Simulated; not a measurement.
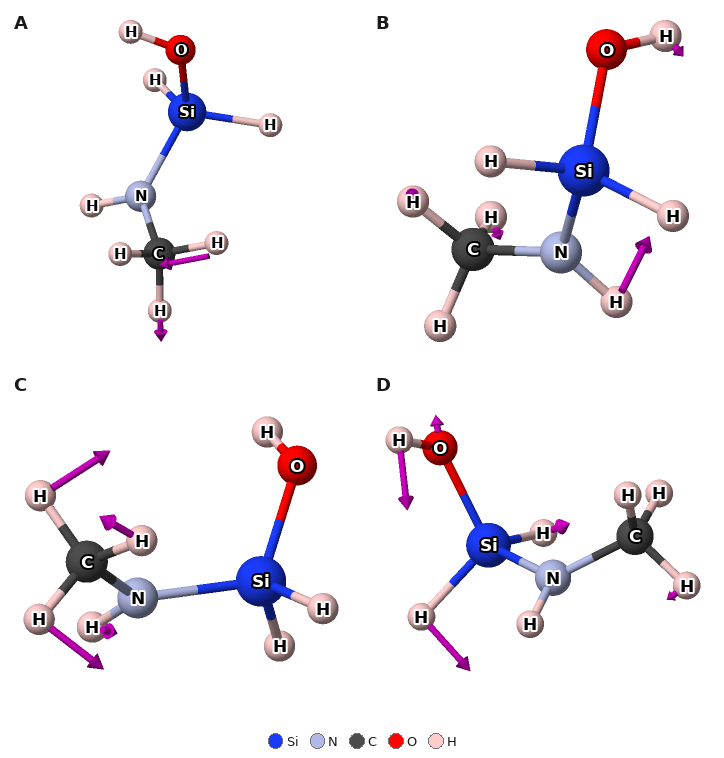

4 normal modes of one molecule or complex, as arrows. Harmonic vibrations computed with RKS PBE0-D4/def2-TZVP at a stationary point of the same level.

Question: Match the panels to the wavenumbers 388 cm⁻¹, 849 cm⁻¹, 1518 cm⁻¹, 3110 cm⁻¹.

Answer: A: 3110 cm⁻¹, out-of-phase stretching of 2 C–H bonds
B: 388 cm⁻¹
C: 1518 cm⁻¹, H–C–H bending
D: 849 cm⁻¹

Timing: the PBE0-D4/def2-TZVP vibrational analysis behind this (11 atoms in its input) took 1.7 min of wall time on 4 threads (processor not recorded). The program was a development build.
